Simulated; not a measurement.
# Run report: GaH₄O, geometry relaxation

GaH₄O, multiplicity 2, computed with UKS PBE0-D4/def2-SVP.

The input holds or restrains some coordinates. It belongs to a series of runs on one base structure; here: pulled along the bonds that form and break, towards end A. Figures and captions count atoms from 1; the log counts them from 0 in places.

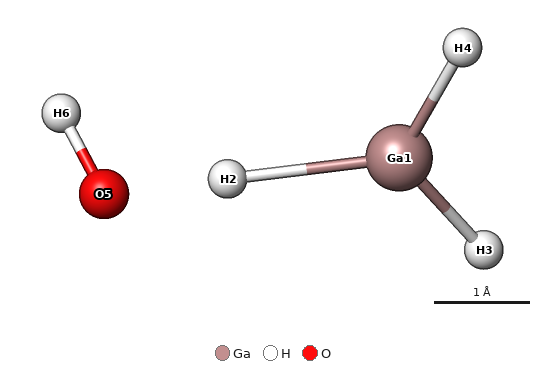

The structure as given in the input (ball-and-stick view, seen at a tilt; atoms are numbered from 1 in the order of the input). Sticks mark near contacts. Bond lengths as drawn: Ga–H 1.57 to 1.82 Å and H–O 1.01 Å.

**Input file**
```yaml
crystal:
  periodic: [false, false, false]
  atoms:
    - { symbol: Ga, position_ang: [0.0, 0.0, 0.0] }
    - { symbol: H, position_ang: [0.0, 0.0, 1.82] }
    - { symbol: H, position_ang: [1.3596, 0.0, -0.785] }
    - { symbol: H, position_ang: [-1.3596, 0.0, -0.785] }
    - { symbol: O, position_ang: [0.0, 0.0, 3.13] }
    - { symbol: H, position_ang: [-0.5144, -0.8011, 3.4671] }
magnetization:
  spin_polarized: true
  initial_magnetization: 1
basis:
  gaussian: { orbitals: def2-SVP }
hamiltonian:
  xc: pbe0
  dispersion: d4
relax:
  f_tol: 0.15
  max_steps: 25
  restrain:
    - { distance: [1, 4], at: 2.21, k: 30.0 }
    - { distance: [0, 1], at: 1.57, k: 30.0 }
output:
  orbitals: {}
```

Run on 2 threads of Arm Neoverse V2, 24 GiB of memory available, shared host.

Command:
```bash
dft run input.yaml --threads 2 --pin off --max-ram 3072MiB --backend cpu --events-out ev --progress --plain --runs-dir out
```

**The program's output**
```
The last accepted step is kept in [file] (removed where the run ends without a failure and the disk answers)
Engine: dft, aarch64-unknown-linux-gnu
Functional definition: PBE0
  parameter a = 0.25
  parameter kappa = 0.804
  parameter beta = 0.06672455060314922
  exchange = (1 - a)*pbe_x(kappa = kappa, mu = beta*pi^2/3) + a*exact_x
  correlation = pbe_c(beta = beta)
704 factors; integrals over basis functions are off by at most 4.0e-4 eV
mean field evaluation 1: about -54464.6635 eV, gradient 3.6e1 eV
mean field evaluation 2: about -54379.7336 eV, gradient 1.1e2 eV
mean field evaluation 4: about -54469.3944 eV, gradient 6.5e0 eV
mean field evaluation 8: about -54469.5443 eV, gradient 1.3e-1 eV
mean field evaluation 16: about -54469.5429 eV, gradient 7.4e-5 eV
mean field -54469.54287405 eV, -2001.7187798392 hartree, gradient 7.4e-5 eV, S^2 0.758814; 0 other end points of the search recorded, 0 dependent functions left out
the calculation of the forces begins
reference -54469.54290307 eV, -2001.7187809056 hartree; 22, 21 occupied and 44, 45 virtual orbitals, 704 factors
relax step   1: F+E_penalty+E_count = -54469.58992239 eV  Δ(F+E_penalty+E_count) = +0.000e0 eV  max|allowed force component| = 2.438e0 eV/Å  E_restraint = 13.08750000 eV  max|allowed force component, restraints' pulls added| = 3.206e1 eV/Å  Δτ_max = 0.0000 Å  (29 SCF iters, accepted)
  distance H 1 - O 4 = 1.3100 Å
  distance Ga 0 - H 1 = 1.8200 Å
these checks for a lower state are left out or cut short: starts, cluster_reference, orbital_swaps, neighbouring_geometries, increment
704 factors; integrals over basis functions are off by at most 6.3e-4 eV
mean field -54469.19209554 eV, -2001.7058889666 hartree, gradient 2.0e-5 eV, S^2 0.756244; 0 other end points of the search recorded, 0 dependent functions left out
the calculation of the forces begins
reference -54469.19212314 eV, -2001.7058899809 hartree; 22, 21 occupied and 44, 45 virtual orbitals, 704 factors
relax step   2: F+E_penalty+E_count = -54469.23896446 eV  Δ(F+E_penalty+E_count) = +3.510e-1 eV  max|allowed force component| = 5.795e-1 eV/Å  E_restraint = 4.14701289 eV  max|allowed force component, restraints' pulls added| = 1.666e1 eV/Å  Δτ_max = 0.1969 Å  (41 SCF iters, accepted)
  distance H 1 - O 4 = 1.6861 Å
  distance Ga 0 - H 1 = 1.6141 Å
these checks for a lower state are left out or cut short: starts, cluster_reference, orbital_swaps, neighbouring_geometries, increment
704 factors; integrals over basis functions are off by at most 1.1e-3 eV
mean field evaluation 32: about -54469.0674 eV, gradient 1.7e-5 eV
mean field -54469.06739606 eV, -2001.7013063451 hartree, gradient 4.1e-6 eV, S^2 0.752994; 0 other end points of the search recorded, 0 dependent functions left out
the calculation of the forces begins
reference -54469.06742300 eV, -2001.7013073355 hartree; 22, 21 occupied and 44, 45 virtual orbitals, 704 factors
relax step   3: F+E_penalty+E_count = -54469.11310746 eV  Δ(F+E_penalty+E_count) = +1.259e-1 eV  max|allowed force component| = 1.307e0 eV/Å  E_restraint = 0.52325234 eV  max|allowed force component, restraints' pulls added| = 5.128e0 eV/Å  Δτ_max = 0.1947 Å  (56 SCF iters, accepted)
  distance H 1 - O 4 = 2.0343 Å
  distance Ga 0 - H 1 = 1.5065 Å
these checks for a lower state are left out or cut short: starts, cluster_reference, orbital_swaps, neighbouring_geometries, increment
704 factors; integrals over basis functions are off by at most 8.6e-4 eV
mean field -54469.09234855 eV, -2001.7022233322 hartree, gradient 8.8e-8 eV, S^2 0.752522; 0 other end points of the search recorded, 0 dependent functions left out
the calculation of the forces begins
reference -54469.09237553 eV, -2001.7022243239 hartree; 22, 21 occupied and 44, 45 virtual orbitals, 704 factors
relax step   4: F+E_penalty+E_count = -54469.13590122 eV  Δ(F+E_penalty+E_count) = -2.279e-2 eV  max|allowed force component| = 2.949e-1 eV/Å  E_restraint = 0.00131107 eV  max|allowed force component, restraints' pulls added| = 6.351e-1 eV/Å  Δτ_max = 0.1695 Å  (94 SCF iters, accepted)
  distance H 1 - O 4 = 2.2123 Å
  distance Ga 0 - H 1 = 1.5609 Å
these checks for a lower state are left out or cut short: starts, cluster_reference, orbital_swaps, neighbouring_geometries, increment
704 factors; integrals over basis functions are off by at most 8.2e-4 eV
mean field -54469.09505854 eV, -2001.7023229225 hartree, gradient 2.2e-6 eV, S^2 0.752546; 0 other end points of the search recorded, 0 dependent functions left out
the calculation of the forces begins
reference -54469.09508544 eV, -2001.7023239114 hartree; 22, 21 occupied and 44, 45 virtual orbitals, 704 factors
relax step   5: F+E_penalty+E_count = -54469.13866010 eV  Δ(F+E_penalty+E_count) = -2.759e-3 eV  max|allowed force component| = 1.522e-1 eV/Å  E_restraint = 0.00018950 eV  max|allowed force component, restraints' pulls added| = 4.895e-2 eV/Å  Δτ_max = 0.0326 Å  (59 SCF iters, accepted)
  distance H 1 - O 4 = 2.2068 Å
  distance Ga 0 - H 1 = 1.5715 Å
704 factors; integrals over basis functions are off by at most 8.2e-4 eV
mean field evaluation 64: about -54459.7858 eV, gradient 4.2e1 eV
mean field evaluation 96: about -54469.0474 eV, gradient 1.5e-1 eV
```

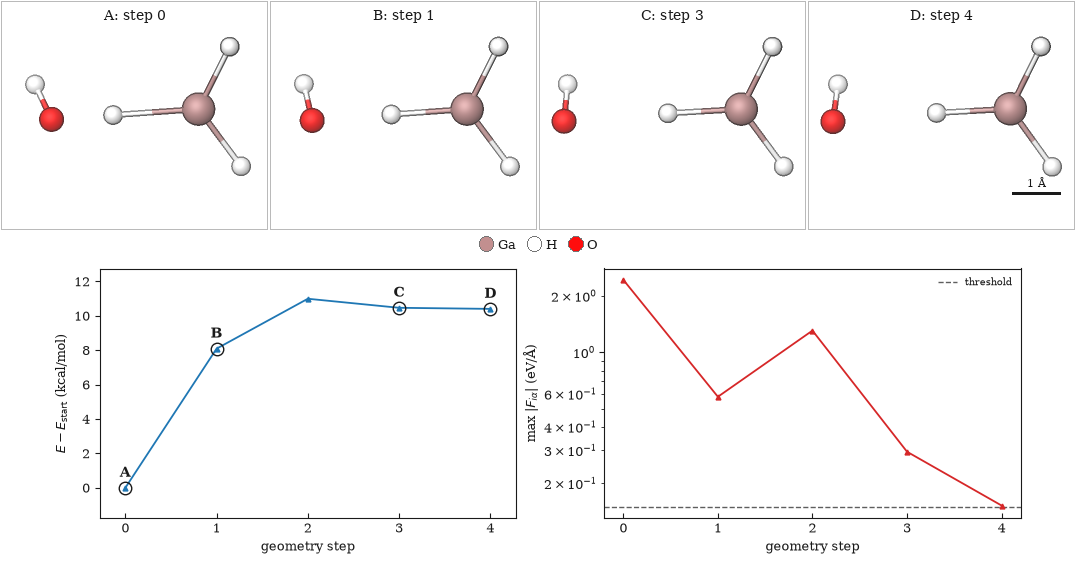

Frames of the restrained relaxation (ball-and-stick view, seen at a tilt) above the curves, on which the letters mark them (the first geometry is step 0 here and step 1 in the log).

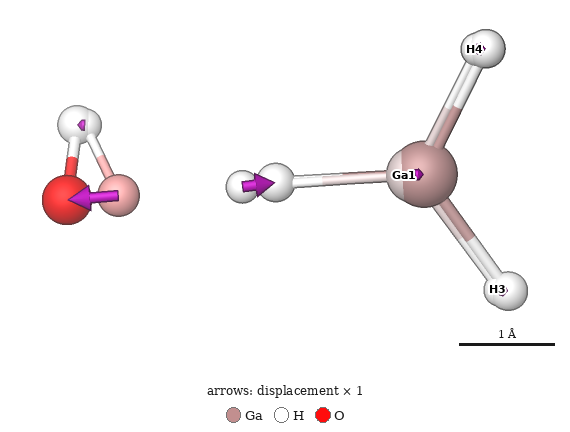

Start (faint) and end (solid) with the displacements as pink arrows, at true length (ball-and-stick view, seen at a tilt). The two geometries are laid on each other by the best rigid fit. The largest move after the best rigid fit is that of O5, 0.55 Å. Largest moves by element: O 0.55 Å, H 0.35 Å, Ga 0.10 Å. Distances before and after: Ga1–H2 1.820 → 1.571 Å, O5–H6 1.010 → 0.977 Å. Over 4 geometry steps the energy rises by 10.4 kcal/mol. The largest force component goes from 2.4 to 0.15 eV/Å. (Atoms are counted from 1 in the order of the input.)

```
mean field -54469.09505854 eV, -2001.7023229225 hartree, gradient 2.2e-6 eV, S^2 0.752546; 3 other end points of the search recorded, 0 dependent functions left out
the calculation of the forces begins
reference -54469.09508544 eV, -2001.7023239114 hartree; 22, 21 occupied and 44, 45 virtual orbitals, 704 factors
Total energy: -54469.13868701 eV, -2001.7039262395 hartree
Atom 0 at     0.002353    -0.003113    -0.101339 Å, force     0.001562     0.029511    -0.065082 eV/Å
Atom 1 at    -0.002933    -0.051344     1.469380 Å, force     0.001614    -0.029910     0.152229 eV/Å
Atom 2 at     1.370457     0.023530    -0.870937 Å, force    -0.011191    -0.002147     0.008807 eV/Å
Atom 3 at    -1.364153     0.016503    -0.876865 Å, force     0.010637    -0.003758     0.008065 eV/Å
Atom 4 at     0.004847     0.012225     3.675214 Å, force    -0.031416    -0.042647    -0.123883 eV/Å
Atom 5 at    -0.524970    -0.798900     3.551647 Å, force     0.028794     0.048951     0.019864 eV/Å
Dipole moment:    -0.176943    -0.279048    -0.140960 e Å
```

**Trajectory as extended XYZ (Å, eV, eV/Å), 5 frames, from step=1 to step=5**
```
6
Properties=species:S:1:pos:R:3:forces:R:3 step=1 energy=-54469.58992
Ga    0.0000    0.0000    0.0000   -0.0135  -0.0175   0.0627
H     0.0000    0.0000    1.8200   -0.1885  -0.3137   2.4385
H     1.3596    0.0000   -0.7850    0.1698   0.0003   0.0442
H    -1.3596    0.0000   -0.7850   -0.1796  -0.0034   0.0307
O     0.0000    0.0000    3.1300   -0.5964  -0.9339  -1.4461
H    -0.5144   -0.8011    3.4671    0.8081   1.2681  -1.1300
6
Properties=species:S:1:pos:R:3:forces:R:3 step=2 energy=-54469.23896
Ga   -0.0004   -0.0006    0.0089    0.0043   0.0017  -0.1009
H     0.0011    0.0009    1.6231   -0.0199  -0.0619   0.3838
H     1.3629    0.0000   -0.7813   -0.0181   0.0008   0.1019
H    -1.3633   -0.0002   -0.7818    0.0018  -0.0019   0.0879
O     0.0067    0.0102    3.3091   -0.3360  -0.5182  -0.2287
H    -0.5213   -0.8114    3.4692    0.3680   0.5795  -0.2440
6
Properties=species:S:1:pos:R:3:forces:R:3 step=3 energy=-54469.11311
Ga    0.0000    0.0002   -0.0370    0.0129   0.0268  -0.8827
H    -0.0002   -0.0024    1.4695   -0.0044  -0.0375   1.3071
H     1.3656    0.0006   -0.7834    0.1399  -0.0006  -0.1455
H    -1.3657    0.0005   -0.7846   -0.1497  -0.0028  -0.1499
O     0.0096    0.0151    3.5038   -0.2955  -0.4537  -0.1416
H    -0.5236   -0.8151    3.4788    0.2967   0.4678   0.0126
6
Properties=species:S:1:pos:R:3:forces:R:3 step=4 energy=-54469.13590
Ga    0.0040    0.0095   -0.0995   -0.0017  -0.0284  -0.2486
H    -0.0017   -0.0303    1.4609    0.0008  -0.0162   0.2949
H     1.3663    0.0132   -0.8822   -0.0091   0.0179   0.0313
H    -1.3579    0.0118   -0.8859    0.0097   0.0161   0.0286
O    -0.0006    0.0077    3.6728   -0.0598  -0.0885  -0.1179
H    -0.5245   -0.8129    3.5810    0.0601   0.0991   0.0118
6
Properties=species:S:1:pos:R:3:forces:R:3 step=5 energy=-54469.13866
Ga    0.0024   -0.0031   -0.1013    0.0016   0.0295  -0.0651
H    -0.0029   -0.0513    1.4694    0.0016  -0.0299   0.1522
H     1.3705    0.0235   -0.8709   -0.0112  -0.0021   0.0088
H    -1.3642    0.0165   -0.8769    0.0106  -0.0038   0.0081
O     0.0048    0.0122    3.6752   -0.0314  -0.0426  -0.1239
H    -0.5250   -0.7989    3.5516    0.0288   0.0490   0.0199
```

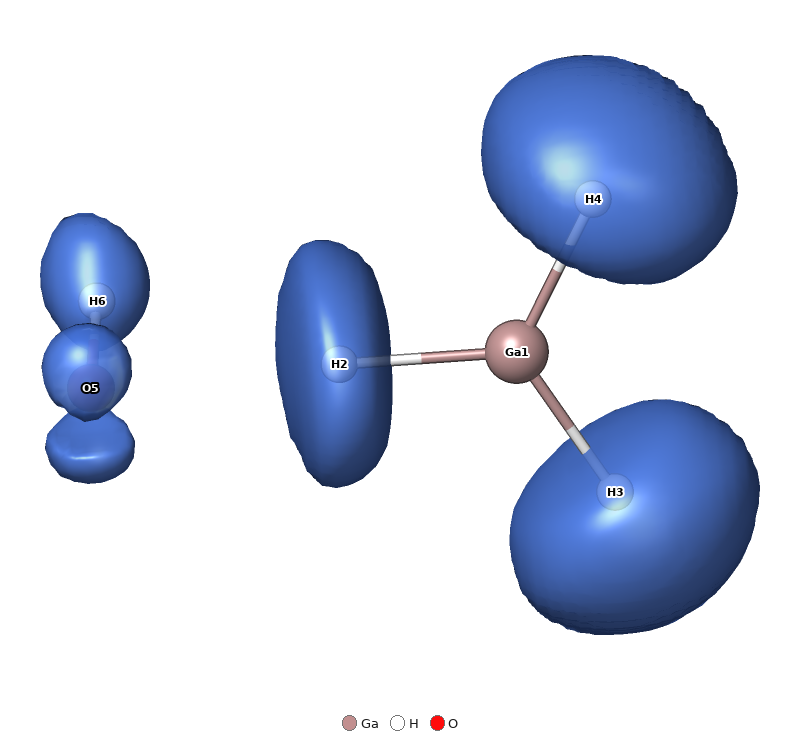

Isosurface of the ELF at 0.9 (blue), seen at a tilt. Only the valence region is drawn (cores and ρ < 0.01 e/Å³ removed). Profiles from the grid: O5···H2 (2.21 Å): the ELF is only about 0.05 between them (a non-bonded, intermolecular contact).

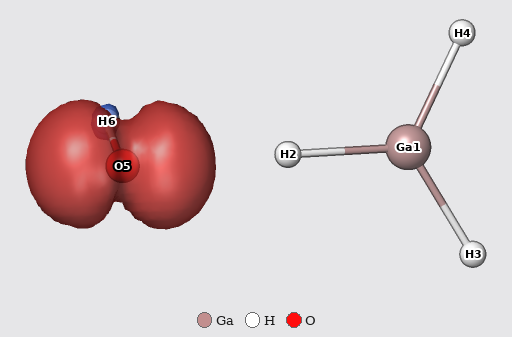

Isosurfaces of the spin density (α minus β) at +0.04 (red) and −0.04 e/Å³ (blue), seen at a tilt. The unpaired spin (1 electron) lies mostly on O5 (about 0.9), in electrons by Hirshfeld's partition.

**Results in brief**

| quantity | value |
| --- | --- |
| outcome | converged under the restraints of the input |
| total energy | −54469.1387 eV |
| mean-field energy | −54469.0951 eV |
| ⟨S²⟩ | 0.753 |
| largest force (length of the vector) at the end, held atoms and coordinates included | 0.155 eV/Å |
| wall time | 12 s (CPU time 23 s) |
| peak memory | 0.17 GiB |
